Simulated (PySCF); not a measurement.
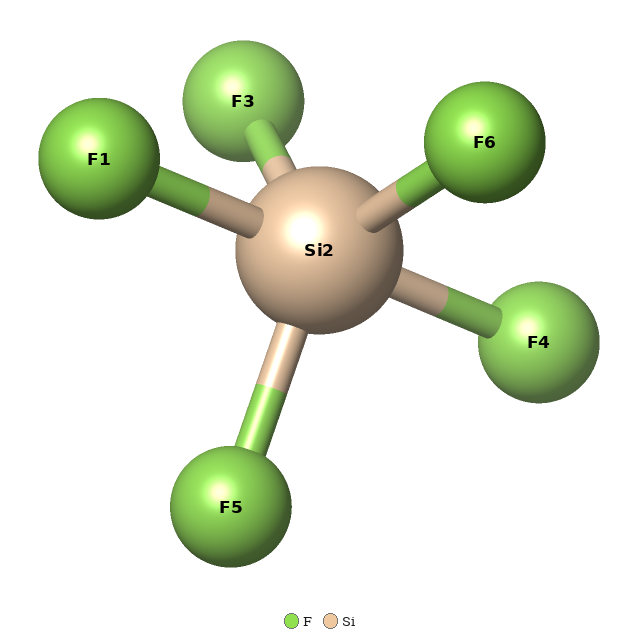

Charge −1, singlet. The geometry was computed by an optimisation with PBE0-D3(BJ)/def2-SVP. No frequency run is at hand to confirm it as a minimum. Properties computed with B3LYP/pcJ-1 indirect spin-spin coupling, non-relativistic, gas phase (PySCF 2.14.0). Isotopes: 19F, 29Si.

Give the spin–spin coupling constants of these pairs, with the number of bonds between them: F1/Si2, Si2/F4, Si2/F6, Si2/F3, F1/F3, F1/F4, F1/F6, F1/F5, F3/F4, F4/F6, F5/F6.

| pair | bonds apart | J (Hz) |
| --- | --- | --- |
| F1, Si2 | 1 | 281.3 |
| Si2, F4 | 1 | 281.6 |
| Si2, F6 | 1 | 310.8 |
| Si2, F3 | 1 | 311.9 |
| F1, F3 | 2 | −126.4 |
| F1, F4 | 2 | −2.4 |
| F1, F6 | 2 | −125.1 |
| F1, F5 | 2 | −126.7 |
| F3, F4 | 2 | −127.3 |
| F4, F6 | 2 | −126.4 |
| F5, F6 | 2 | −55.0 |

Density functionals are unreliable for couplings to fluorine, so those rows may be far off.

The B3LYP/pcJ-1 indirect spin-spin coupling run behind this (6 atoms in its input) took 31 s (wall time) on one thread of Arm Neoverse N1, with a peak memory of 0.75 GiB. The host was shared, so the time is rough.
